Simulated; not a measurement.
# Vibrational modes of Mo₂CO₂

A single layer of Mo₂CO₂ with a hexagonal cell, 4.4 Å from its lowest to its highest nuclei; a = 3.047 Å in the plane. The arrows show how the atoms move in one of the vibrations at the zone centre; half a period later all arrows turn round. Modes computed with LDA by linear response.

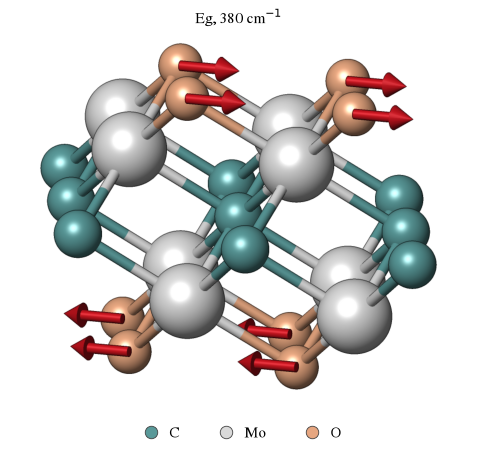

The Eg mode at 380 cm⁻¹ is twofold, so the motion can also point elsewhere; in it O has 95 % of the kinetic energy.

Away from the zone centre this structure has imaginary frequencies with LDA, so it isn't stable at this level.

Cost of the run (DFPT phonons, LDA, Mo2CO2, 5 atoms, k-mesh 18×18×1, cutoff 420 eV): 2.2 min of wall time on 8 threads of Arm Neoverse V2, shared host.
